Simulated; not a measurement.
# The 3-layer 1T-ZrS2 (AA) between two gates, part 2 of 3

Aim: screening and gap of the neutral 3-layer 1T-ZrS2 (AA) between oppositely charged gates.

Plane-wave DFT, r2SCAN-D4, built-in PAW (the session's first sound run).

So far. Step 2 (Relaxation): The lattice constant a goes from 3.680 to 3.682 Å.

## 3. Gated layer, displacement field 0

The slab is cut off from its images along the normal. Two sheets of opposite charge stand for the gates, so the stack stays neutral in a displacement field; barriers ahead of the sheets keep electrons from leaking to them. The uncharged case sets the zero.

The cell differs from the one that the last finished run ended in (c 54.705 → 60.258 Å).

input.yaml

```yaml
crystal:
  lattice:
    - [3.6815714758, 0.0, 0.0]
    - [-1.8407857379, 3.1883344239, 0.0]
    - [0.0, 0.0, 60.2582981052]
  atoms:
    - { symbol: S, position: [0.6666666667, 0.3333333333, 0.377541363] }
    - { symbol: Zr, position: [0.0, 0.0, 0.4014036775] }
    - { symbol: S, position: [0.3333333333, 0.6666666667, 0.4252738482] }
    - { symbol: S, position: [0.6666666667, 0.3333333333, 0.4761407646] }
    - { symbol: Zr, position: [0.0, 0.0, 0.5] }
    - { symbol: S, position: [0.3333333333, 0.6666666667, 0.5238592354] }
    - { symbol: S, position: [0.6666666667, 0.3333333333, 0.5747261518] }
    - { symbol: Zr, position: [0.0, 0.0, 0.5985963225] }
    - { symbol: S, position: [0.3333333333, 0.6666666667, 0.622458637] }
  periodic: [true, true, false]
  symmetry: { detect: true }
kpoints:
  mp_grid: { grid: [24, 24, 1] }
  band_path:
    path: [[0, 0, 0], [0.5, 0, 0], [0.33333333, 0.33333333, 0], [0, 0, 0]]
    npoints: 16
hamiltonian:
  xc: r2scan
  dispersion: d4
scf:
  occupations: { method: fermi_dirac, width: 0.02585 }
  convergence: { dr2_threshold: 1.0e-10 }
output:
  forces: true
  eigenvalues: true
  dos: { projected: true, e_range: [-3, 3], de: 0.01 }
  write_potential: true
  write_density: true
  volumetric_format: npy
  elf: true
external_charges:
  - { charge: 0, barrier: 10, axis: 3, height: 42.008, sigma: 0.25 }
  - { charge: 0, barrier: 10, axis: 3, height: 18.25, sigma: 0.25 }
```

Launch:

```bash
$ dft run input.yaml --threads 8 --pin off --max-ram 12288MiB --backend cpu --events-out ev --progress --plain --runs-dir out
```

Numbers of over 12 decimals in the logs are rounded to 6 here.

What it wrote:

```text
[...]
Crystal: 9 atoms, lattice volume = 707.317 Å³
Basis set: ecut = 500 eV, 18063 PW (Γ), exchange–correlation on 108×108×1800 points (64 copies of the dense FFT grid, shifted against one another)
Bands: 45, of which v1, the nominal top of the filled ones, is band 36 counted from 1 (35 counted from 0)
Symmetry: 6 space group operations
k-points: 61 of 576 (time reversal used)
[...]
SCF iter   1: F=—  HF=-18036.784308 eV  |F-HF|=—  |Δ(HF+E_count)|=         —  Δρ=3.94e-3  dr2=2.39e-1  dr2_τ=1.08e-1  ethr=1.77e-3  ⟨swp⟩=12.6  Hψ=18462  notcnv=0  defer=1
[...]
SCF iter  14: F=-18036.852262 eV  HF=-18036.852262 eV  |F-HF|=8.44e-10  |Δ(HF+E_count)|=  1.13e-10  Δρ=5.10e-8  dr2=7.79e-11  dr2_τ=2.26e-12  ethr=1.00e-12  ⟨swp⟩=8.7  Hψ=17786  notcnv=0
SCF 1 converged in 14 iterations: F = -18036.852262 eV  dr2 = 7.79e-11
[...]
NSCF: frozen V_eff on 49 k-points
[...]
SCF converged after 14 iterations
Free energy (F): -18036.852262 eV
[...]
Internal energy: -18036.852262 eV  (E = F + TS)
E sigma→0 (E₀):  -18036.852262 eV
Fermi energy:    -6.026178 eV
[...]
--- Forces (eV/Å), atoms and charges each counted from 1 ---
  atom   1  S      0.00000000    -0.00000000    -0.00139860
  atom   2  Zr     0.00000000     0.00000000     0.00077540
  atom   3  S     -0.00000000     0.00000000     0.00119069
  atom   4  S      0.00000000    -0.00000000    -0.00177768
  atom   5  Zr     0.00000000     0.00000000     0.00000690
  atom   6  S      0.00000000     0.00000000     0.00177259
  atom   7  S      0.00000000    -0.00000000    -0.00118962
  atom   8  Zr    -0.00000000    -0.00000000    -0.00077628
  atom   9  S      0.00000000     0.00000000     0.00139947
  external charge   1     0.00000000     0.00000000     0.00013161
  external charge   2     0.00000000     0.00000000    -0.00013149
  max |Σ_I F_I| component, the external charges' with the atoms': 3.00e-6 eV/Å
--- Band table (eV; the first three rows and the last of 61) ---
  k-point 0: bands = [... 32 lower, -6.8128, -6.8128, -6.7765, -6.7765, -4.7828, -4.7828, -4.7695, -4.7695, ... 5 higher]
  k-point 1: bands = [... 32 lower, -6.9035, -6.8655, -6.8597, -6.8267, -4.7577, -4.7418, -4.7292, -4.7182, ... 5 higher]
  k-point 2: bands = [... 32 lower, -7.0607, -7.0021, -6.9581, -6.8253, -4.7168, -4.6968, -4.6802, -4.5440, ... 5 higher]
  k-point 60: bands = [... 32 lower, -8.4999, -8.4999, -8.3406, -8.1765, -4.0885, -4.0421, -4.0048, -3.3260, ... 5 higher]
```

Wall time 1.8 min (8 threads of Arm Neoverse V2, shared host); peak memory 4.4 GiB; 14 min of CPU time.

Numbers from this step:

```
gap on the k-mesh                                                                   : 1.467 eV
gap along the path                                                                  : 1.467 eV
smallest direct gap along the path                                                  : 1.994 eV
gap, the smaller of path and mesh                                                   : 1.467 eV
potential beyond the upper barrier and gate, less the barrier, from the Fermi level : 6.026 eV
```

Running mean over a fixed 2.5 Å (it still follows the layers) of the planar mean; beyond a gate it holds the 10 eV model barrier. Electron's electrostatic potential energy less the Fermi level against z:

```csv
z (Å),electron's electrostatic potential energy less the Fermi level (eV)
5,16.0
10,16.0
15,16.0
20,6.05
25,-7.30
30,-8.48
35,-6.11
40,5.89
45,16.0
50,16.0
55,16.0
```

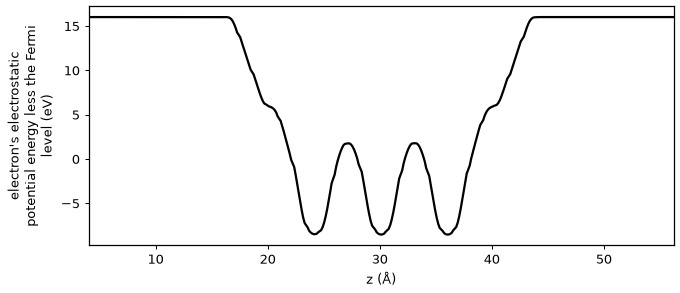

Electron's electrostatic potential energy less the Fermi level, plotted against z.

The density of states has structure finer than the step of the table below, so its rows give means over 0.2 eV, whole bins alone (the curve runs from -3 to 2.17 eV). Peaks (eV: height): -2.88: 16.4, -2.82: 18.6, -2.77: 17.0, -2.73: 17.3, -2.67: 16.2, -1.87: 13.4, 1.36: 10.4.

Density of states against energy, zero at the Fermi level of the run, which the smearing sets inside the gap; means over each step:

```
energy (eV)  density of states (states/eV a cell)
       -2.8                                  14.9
       -2.6                                  9.33
       -2.4                                  4.72
       -2.2                                  6.41
       -2.0                                  9.47
       -1.8                                  11.4
       -1.6                                  7.47
       -1.4                                  6.77
       -1.2                                  5.14
       -1.0                                  3.72
       -0.8                                  2.63
       -0.6                                     0
       -0.4                                     0
       -0.2                                     0
        0.0                                     0
        0.2                                     0
        0.4                                     0
        0.6                                     0
        0.8                                  2.01
        1.0                                  4.25
        1.2                                  5.55
        1.4                                  8.33
        1.6                                  6.81
        1.8                                  5.98
        2.0                                  3.50
```

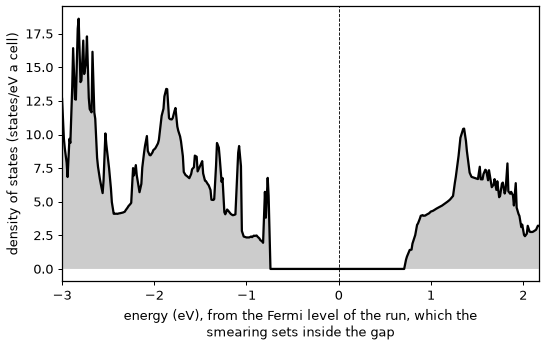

Density of states, plotted against energy.

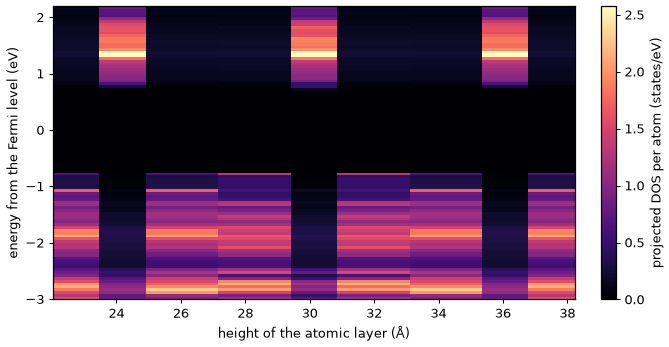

Projected DOS per atom over height of the atomic layer and energy from the Fermi level. Layers: S Zr S S Zr S S Zr S from below.

The electronic bands at the labelled points (eV, zero at the Fermi level of the run, which the smearing sets inside the gap):

```csv
point,band 33,band 34,band 35,band 36,band 37,band 38,band 39,band 40
Γ,-0.79,-0.79,-0.75,-0.75,1.24,1.24,1.26,1.26
M,-1.85,-1.75,-1.68,-1.55,0.72,0.79,0.84,2.99
K,-2.47,-2.47,-2.31,-2.15,1.94,1.98,2.02,2.70
Γ,-0.79,-0.79,-0.75,-0.75,1.24,1.24,1.26,1.26
```

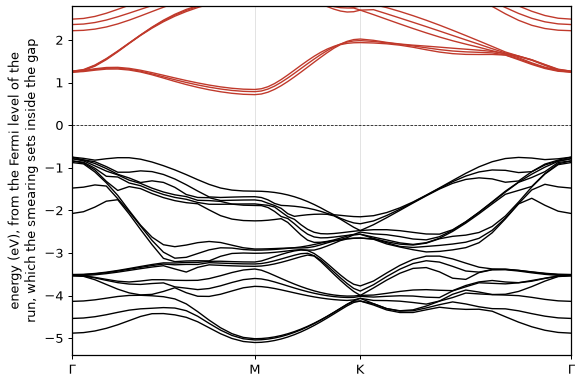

Electronic bands along the path; lines of filled and empty bands in two colours.

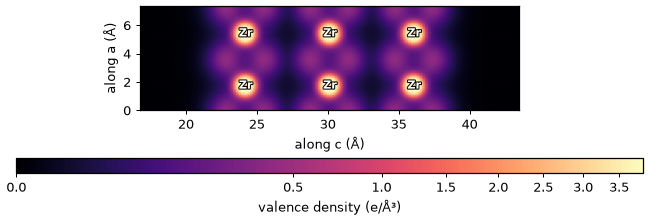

Valence density in the ca plane at fractional y = 0.000, with atoms of Zr within 0.2 Å of it. It is the smooth field of the valence electrons, not physical close to the nuclei. The map starts off the cell's origin, so that atoms lie inside it. The colour scale is stretched toward low values. The far vacuum is left out of the map.

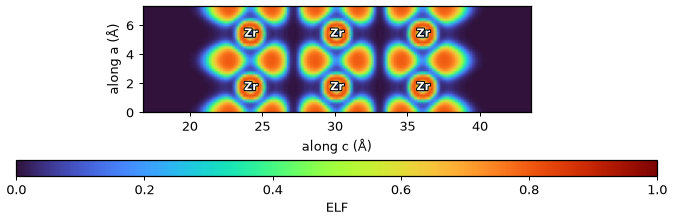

ELF in the ca plane at fractional y = 0.000, with atoms of Zr within 0.2 Å of it. It is the smooth field of the valence electrons, not physical close to the nuclei. The map starts off the cell's origin, so that atoms lie inside it. The far vacuum is left out of the map.

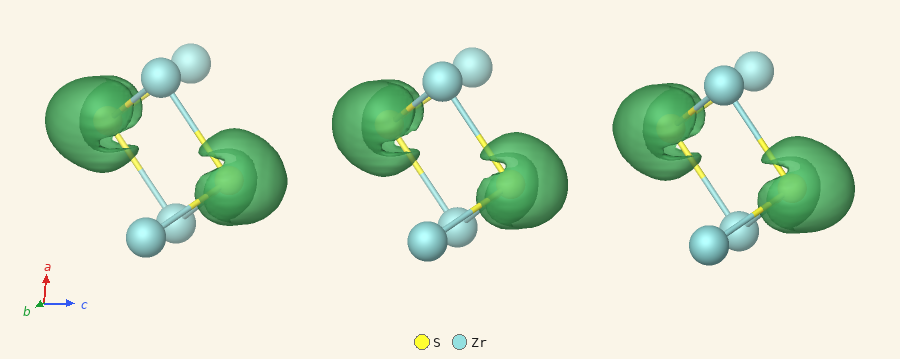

Surface of ELF = 0.84.

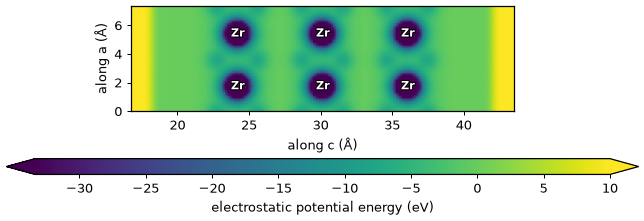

Electrostatic potential energy in the ca plane at fractional y = 0.000, with atoms of Zr within 0.2 Å of it. With pseudopotentials it is smooth inside the atoms' cores, unlike the true potential. The map starts off the cell's origin, so that atoms lie inside it. The far vacuum is left out of the map.

The gap, the smaller of path and mesh, is 1.467 eV.

## 4. Gated layer, displacement field 0.543 V/nm

Changes to input.yaml since step 3:

```diff
@@ -31,3 +31,2 @@
   eigenvalues: true
-  dos: { projected: true, e_range: [-3, 3], de: 0.01 }
   write_potential: true
@@ -35,5 +34,6 @@
   volumetric_format: npy
-  elf: true
 external_charges:
   - { charge: 0, barrier: 10, axis: 3, height: 42.008, sigma: 0.25 }
+  - { charge: -0.003521, axis: 3, height: 43.508, sigma: 0.5 }
   - { charge: 0, barrier: 10, axis: 3, height: 18.25, sigma: 0.25 }
+  - { charge: 0.003521, axis: 3, height: 16.75, sigma: 0.5 }
```

What it wrote:

```text
[...]
Crystal: 9 atoms, lattice volume = 707.317 Å³
Basis set: ecut = 500 eV, 18063 PW (Γ), exchange–correlation on 108×108×1800 points (64 copies of the dense FFT grid, shifted against one another)
Bands: 45, of which v1, the nominal top of the filled ones, is band 36 counted from 1 (35 counted from 0)
Symmetry: 6 space group operations
k-points: 61 of 576 (time reversal used)
[...]
SCF iter   1: F=—  HF=-18036.790923 eV  |F-HF|=—  |Δ(HF+E_count)|=         —  Δρ=4.00e-3  dr2=3.03e-1  dr2_τ=1.08e-1  ethr=1.77e-3  ⟨swp⟩=12.4  Hψ=18376  notcnv=0
[...]
SCF iter  14: F=-18036.851100 eV  HF=-18036.851100 eV  |F-HF|=4.73e-10  |Δ(HF+E_count)|=  8.77e-10  Δρ=6.75e-8  dr2=8.12e-11  dr2_τ=5.27e-12  ethr=1.00e-12  ⟨swp⟩=23.7  Hψ=25619  notcnv=0
SCF 1 converged in 14 iterations: F = -18036.851100 eV  dr2 = 8.12e-11
[...]
SCF converged after 14 iterations
Free energy (F): -18036.851100 eV
[...]
Internal energy: -18036.851100 eV  (E = F + TS)
E sigma→0 (E₀):  -18036.851100 eV
Fermi energy:    -6.033854 eV
[...]
--- Forces (eV/Å), atoms and charges each counted from 1 ---
  atom   1  S      0.00000000    -0.00000000    -0.01346509
  atom   2  Zr     0.00000000     0.00000000     0.02367118
  atom   3  S      0.00000000     0.00000000    -0.00963856
  atom   4  S      0.00000000    -0.00000000    -0.01264237
  atom   5  Zr     0.00000000     0.00000000     0.02155789
  atom   6  S      0.00000000     0.00000000    -0.00891477
  atom   7  S      0.00000000    -0.00000000    -0.01220595
  atom   8  Zr     0.00000000     0.00000000     0.02216297
  atom   9  S      0.00000000     0.00000000    -0.01050811
  external charge   1     0.00000000     0.00000000     0.00012344
  external charge   2     0.00000000     0.00000000    -0.00009557
  external charge   3     0.00000000     0.00000000    -0.00014026
  external charge   4     0.00000000     0.00000000     0.00009554
  max |Σ_I F_I| component, the external charges' with the atoms': 3.26e-7 eV/Å
--- Band table (eV; the first three rows and the last of 61) ---
  k-point 0: bands = [... 32 lower, -6.8240, -6.8240, -6.7344, -6.7344, -4.8380, -4.8380, -4.7730, -4.7730, ... 5 higher]
  k-point 1: bands = [... 32 lower, -6.8884, -6.8762, -6.8381, -6.7860, -4.8108, -4.7723, -4.7453, -4.7073, ... 5 higher]
  k-point 2: bands = [... 32 lower, -7.0897, -7.0117, -6.9199, -6.8210, -4.7668, -4.7002, -4.6271, -4.5977, ... 5 higher]
  k-point 60: bands = [... 32 lower, -8.4842, -8.4701, -8.3431, -8.1630, -4.1231, -4.0482, -3.9644, -3.3515, ... 5 higher]
```

Run time: 97 s. Hardware: 8 threads; peak memory 3.9 GiB.

Numbers from this step:

```yaml
gap_on_the_k_mesh: 1.397 eV
gap_along_the_path: 1.397 eV
smallest_direct_gap_along_the_path: 1.896 eV
gap_the_smaller_of_path_and_mesh: 1.397 eV
potential_beyond_the_upper_barrier_and_gate_less_the_barrier_from_the_fermi_level: 6.379 eV
```

Electronic bands along the path, in eV, zero at the Fermi level of the run, which the smearing sets inside the gap:

| point | band 33 | band 34 | band 35 | band 36 | band 37 | band 38 | band 39 | band 40 |
| --- | --- | --- | --- | --- | --- | --- | --- | --- |
| Γ | -0.79 | -0.79 | -0.70 | -0.70 | 1.20 | 1.20 | 1.26 | 1.26 |
| M | -1.86 | -1.75 | -1.64 | -1.53 | 0.70 | 0.79 | 0.88 | 2.94 |
| K | -2.45 | -2.44 | -2.31 | -2.13 | 1.91 | 1.99 | 2.07 | 2.68 |
| Γ | -0.79 | -0.79 | -0.70 | -0.70 | 1.20 | 1.20 | 1.26 | 1.26 |

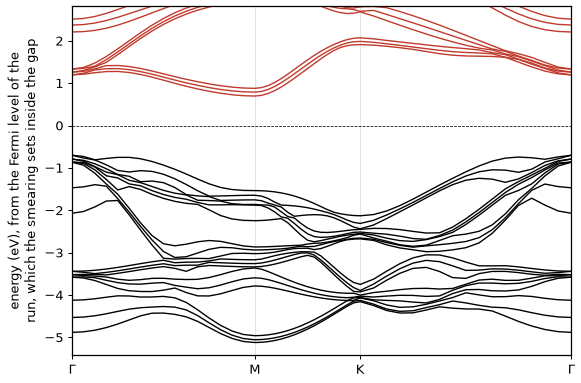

Electronic bands along the path; lines of filled and empty bands in two colours.

The gap, the smaller of path and mesh, is 1.397 eV.

## 5. Gated layer, displacement field 1.09 V/nm

Changes to input.yaml since step 4:

```diff
@@ -36,4 +36,4 @@
   - { charge: 0, barrier: 10, axis: 3, height: 42.008, sigma: 0.25 }
-  - { charge: -0.003521, axis: 3, height: 43.508, sigma: 0.5 }
+  - { charge: -0.007043, axis: 3, height: 43.508, sigma: 0.5 }
   - { charge: 0, barrier: 10, axis: 3, height: 18.25, sigma: 0.25 }
-  - { charge: 0.003521, axis: 3, height: 16.75, sigma: 0.5 }
+  - { charge: 0.007043, axis: 3, height: 16.75, sigma: 0.5 }
```

What it wrote:

```text
[...]
Crystal: 9 atoms, lattice volume = 707.317 Å³
Basis set: ecut = 500 eV, 18063 PW (Γ), exchange–correlation on 108×108×1800 points (64 copies of the dense FFT grid, shifted against one another)
Bands: 45, of which v1, the nominal top of the filled ones, is band 36 counted from 1 (35 counted from 0)
Symmetry: 6 space group operations
k-points: 61 of 576 (time reversal used)
[...]
--- Band table (eV; the first three rows and the last of 61) ---
  k-point 0: bands = [... 32 lower, -6.8276, -6.8276, -6.6718, -6.6718, -4.9053, -4.9053, -4.7735, -4.7735, ... 5 higher]
  k-point 1: bands = [... 32 lower, -6.8800, -6.8721, -6.7850, -6.7238, -4.8778, -4.8395, -4.7457, -4.7078, ... 5 higher]
  k-point 2: bands = [... 32 lower, -7.1134, -7.0157, -6.8589, -6.8083, -4.8333, -4.7008, -4.6648, -4.5612, ... 5 higher]
  k-point 60: bands = [... 32 lower, -8.4420, -8.4132, -8.3481, -8.1280, -4.1845, -4.0502, -3.9022, -3.4003, ... 5 higher]
[key lines of the parts left out:]
SCF converged after 14 iterations
Free energy (F): -18036.847611 eV
Fermi energy:    -6.042414 eV
```

It took 97 s on 8 threads; peak memory 3.8 GiB; 13 min of CPU time.

The gap, the smaller of path and mesh, is 1.278 eV.

## 6. Gated layer, displacement field 2.17 V/nm

Changes to input.yaml since step 5:

```diff
@@ -31,2 +31,3 @@
   eigenvalues: true
+  dos: { projected: true, e_range: [-3, 3], de: 0.01 }
   write_potential: true
@@ -34,6 +35,7 @@
   volumetric_format: npy
+  elf: true
 external_charges:
   - { charge: 0, barrier: 10, axis: 3, height: 42.008, sigma: 0.25 }
-  - { charge: -0.007043, axis: 3, height: 43.508, sigma: 0.5 }
+  - { charge: -0.014086, axis: 3, height: 43.508, sigma: 0.5 }
   - { charge: 0, barrier: 10, axis: 3, height: 18.25, sigma: 0.25 }
-  - { charge: 0.007043, axis: 3, height: 16.75, sigma: 0.5 }
+  - { charge: 0.014086, axis: 3, height: 16.75, sigma: 0.5 }
```

What it wrote:

```text
[...]
Crystal: 9 atoms, lattice volume = 707.317 Å³
Basis set: ecut = 500 eV, 18063 PW (Γ), exchange–correlation on 108×108×1800 points (64 copies of the dense FFT grid, shifted against one another)
Bands: 45, of which v1, the nominal top of the filled ones, is band 36 counted from 1 (35 counted from 0)
Symmetry: 6 space group operations
k-points: 61 of 576 (time reversal used)
[...]
--- Band table (eV; the first three rows and the last of 61) ---
  k-point 0: bands = [... 32 lower, -6.8304, -6.8304, -6.5414, -6.5414, -5.0409, -5.0409, -4.7750, -4.7750, ... 5 higher]
  k-point 1: bands = [... 32 lower, -6.8829, -6.8292, -6.6592, -6.5938, -5.0133, -4.9751, -4.7473, -4.7093, ... 5 higher]
  k-point 2: bands = [... 32 lower, -7.0188, -6.9908, -6.7604, -6.7295, -4.9687, -4.8005, -4.7025, -4.5352, ... 5 higher]
  k-point 60: bands = [... 32 lower, -8.3557, -8.3374, -8.2777, -8.0268, -4.3172, -4.0523, -3.7721, -3.5206, ... 5 higher]
[key lines of the parts left out:]
SCF converged after 24 iterations
Free energy (F): -18036.833663 eV
Fermi energy:    -6.046264 eV
```

The job ended after 2 min (8 threads; peak memory 4.4 GiB).

The gap, the smaller of path and mesh, is 1.019 eV.

## 7. Gated layer, displacement field 4.34 V/nm

Changes to input.yaml since step 6:

```diff
@@ -38,4 +38,4 @@
   - { charge: 0, barrier: 10, axis: 3, height: 42.008, sigma: 0.25 }
-  - { charge: -0.014086, axis: 3, height: 43.508, sigma: 0.5 }
+  - { charge: -0.028171, axis: 3, height: 43.508, sigma: 0.5 }
   - { charge: 0, barrier: 10, axis: 3, height: 18.25, sigma: 0.25 }
-  - { charge: 0.014086, axis: 3, height: 16.75, sigma: 0.5 }
+  - { charge: 0.028171, axis: 3, height: 16.75, sigma: 0.5 }
```

What it wrote:

```text
[...]
Crystal: 9 atoms, lattice volume = 707.317 Å³
Basis set: ecut = 500 eV, 18063 PW (Γ), exchange–correlation on 108×108×1800 points (64 copies of the dense FFT grid, shifted against one another)
Bands: 45, of which v1, the nominal top of the filled ones, is band 36 counted from 1 (35 counted from 0)
Symmetry: 6 space group operations
k-points: 61 of 576 (time reversal used)
[...]
--- Band table (eV; the first three rows and the last of 61) ---
  k-point 0: bands = [... 32 lower, -6.8377, -6.7146, -6.2827, -6.2827, -5.3127, -5.3127, -4.7813, -4.7813, ... 5 higher]
  k-point 1: bands = [... 32 lower, -6.8902, -6.6891, -6.4025, -6.3353, -5.2851, -5.2469, -4.7536, -4.7156, ... 5 higher]
  k-point 2: bands = [... 32 lower, -7.0261, -6.7427, -6.6010, -6.4714, -5.2404, -5.0723, -4.7090, -4.5416, ... 5 higher]
  k-point 60: bands = [... 32 lower, -8.3638, -8.1165, -7.9950, -7.7885, -4.5877, -4.0588, -3.7806, -3.7703, ... 5 higher]
[key lines of the parts left out:]
SCF converged after 20 iterations
Free energy (F): -18036.777925 eV
Fermi energy:    -6.051546 eV
```

The job ended after 2.1 min (8 threads; peak memory 4.4 GiB).

The gap, the smaller of path and mesh, is 0.492 eV.

(Continued in part 3 of 3.)

[Logs are printed without paths, hosts, clocks, repeated set-up lines and the standing remarks that a program may print on its own settings, such as how far it seeks lower states.]

[Hosts, paths, dates, database ids (printed as entryN), source tags and the programs' standing remarks are cut or masked in the printed files.]

[Maps of the electrostatic potential energy from the program leave out the sawtooth potential of an applied field or a dipole correction, so their vacuum need not be flat; planar profiles and work functions include it.]
